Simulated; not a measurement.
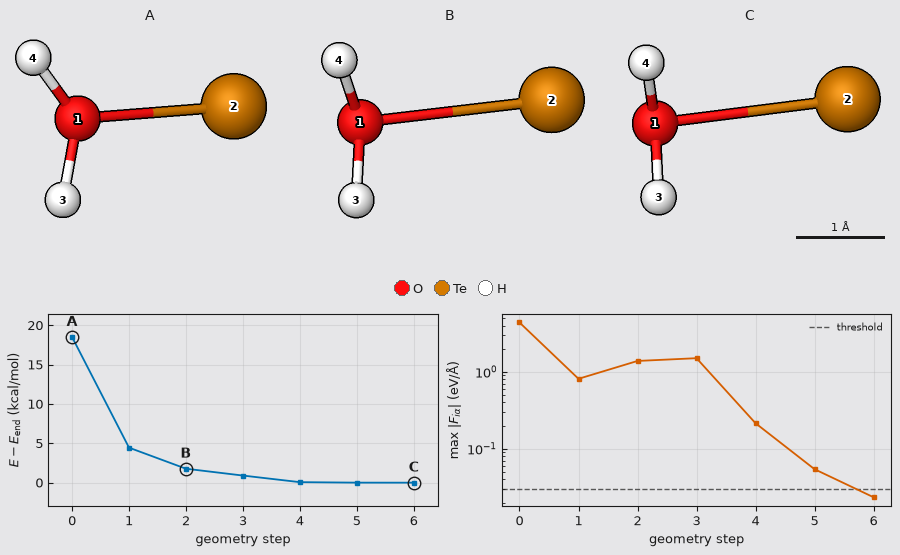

Frames of a relaxation of H$_{2}$TeO, marked on the history of the run. Style: ball-and-stick. Shown at a tilt.

The calculation used an electronic-structure code, RKS PBE-D4/def2-SVP. (force threshold 0.03 eV/Å; at most 250 steps)

Q: What happens along the run?

A: The energy falls by 18.5 kcal/mol in 6 geometry steps. Largest force component: 4.4 eV/Å at the start, 0.023 eV/Å at the end. O1 moves most after the best rigid fit: 0.32 Å. Largest moves by element: O 0.32 Å, Te 0.18 Å, H 0.17 Å. Among the contacts that change: O1–Te2 1.963 → 2.305 Å, O1–H3 0.962 → 0.980 Å, O1–H4 0.970 → 0.980 Å. Bond angles that change, for instance: Te2–O1–H4 127.9° → 102.0°, H3–O1–H4 120.6° → 104.8°, Te2–O1–H3 107.9° → 101.9°. Cost: 3.3 s on 2 threads of Intel Xeon 6975P-C, with other jobs on the host. From step 0 to 2: O1 moves most (0.26 Å), energy −16.7 kcal/mol. From step 2 to 6: H4 moves most (0.09 Å), energy −1.77 kcal/mol.

| step | E − E(0), kcal/mol | largest force component, eV/Å |
| --- | --- | --- |
| 0 | 0.00 | 4.3801 |
| 1 | -14.06 | 0.8121 |
| 2 | -16.73 | 1.3857 |
| 3 | -17.60 | 1.5050 |
| 4 | -18.44 | 0.2150 |
| 5 | -18.50 | 0.0543 |
| 6 | -18.50 | 0.0235 |
